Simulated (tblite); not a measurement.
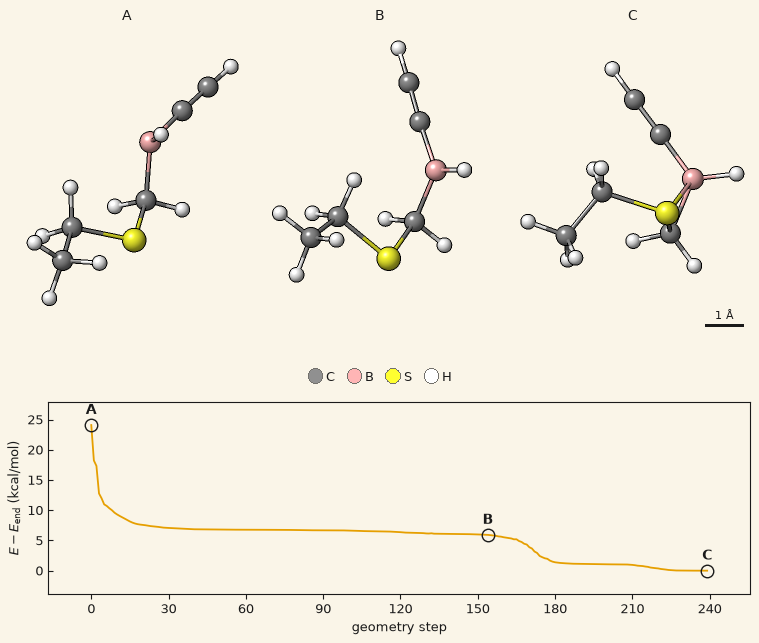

Frames of a relaxation of C5H9BS, marked on the history of the run. The picture is a ball-and-stick view, seen from a free direction.

Theory: tblite, GFN2-xTB geometry optimisation, gas phase. 

Describe the path.

The atom that moves furthest after the best rigid fit is an H atom (3.61 Å). Largest moves by element: H 3.61 Å, C 2.37 Å, B 1.39 Å, S 1.20 Å. Near-neighbour distances that change, for instance: B–S 2.853 → 2.054 Å, C–H 1.135 → 1.088 Å, C–S 1.791 → 1.833 Å, B–C 1.599 → 1.569 Å. Among the angles between lasting bonds that change: B–C–S 114.5° → 73.8°, B–C–H 104.8° → 121.1°, B–C–H 109.9° → 122.7°. Groups turn about C–S by about 105°, C–S by about 30°, C–C by about 20°. The energy falls by 24.1 kcal/mol in 239 geometry steps. Cost: 2.4 s on 1 thread of Arm Neoverse N1, on a shared host. From step 0 to 154: an H atom moves most (2.52 Å), energy −18.2 kcal/mol. From step 154 to 239: H atoms move most (1.54 Å), energy −5.92 kcal/mol.

```json
{"step": "0", "E − E(0), kcal/mol": "0.00"}
{"step": "1", "E − E(0), kcal/mol": "-5.86"}
{"step": "2", "E − E(0), kcal/mol": "-6.76"}
{"step": "3", "E − E(0), kcal/mol": "-11.32"}
{"step": "4", "E − E(0), kcal/mol": "-12.12"}
{"step": "5", "E − E(0), kcal/mol": "-13.12"}
{"step": "6", "E − E(0), kcal/mol": "-13.38"}
{"step": "7", "E − E(0), kcal/mol": "-13.76"}
{"step": "8", "E − E(0), kcal/mol": "-14.08"}
{"step": "9", "E − E(0), kcal/mol": "-14.49"}
{"step": "10", "E − E(0), kcal/mol": "-14.78"}
{"step": "22", "E − E(0), kcal/mol": "-16.65"}
{"step": "34", "E − E(0), kcal/mol": "-17.12"}
{"step": "46", "E − E(0), kcal/mol": "-17.27"}
{"step": "58", "E − E(0), kcal/mol": "-17.32"}
{"step": "70", "E − E(0), kcal/mol": "-17.33"}
{"step": "82", "E − E(0), kcal/mol": "-17.39"}
{"step": "94", "E − E(0), kcal/mol": "-17.42"}
{"step": "106", "E − E(0), kcal/mol": "-17.54"}
{"step": "118", "E − E(0), kcal/mol": "-17.67"}
{"step": "131", "E − E(0), kcal/mol": "-17.94"}
{"step": "143", "E − E(0), kcal/mol": "-18.02"}
{"step": "155", "E − E(0), kcal/mol": "-18.21"}
{"step": "167", "E − E(0), kcal/mol": "-19.34"}
{"step": "179", "E − E(0), kcal/mol": "-22.60"}
{"step": "191", "E − E(0), kcal/mol": "-22.98"}
{"step": "203", "E − E(0), kcal/mol": "-23.05"}
{"step": "215", "E − E(0), kcal/mol": "-23.40"}
{"step": "227", "E − E(0), kcal/mol": "-24.06"}
{"step": "239", "E − E(0), kcal/mol": "-24.09"}
```
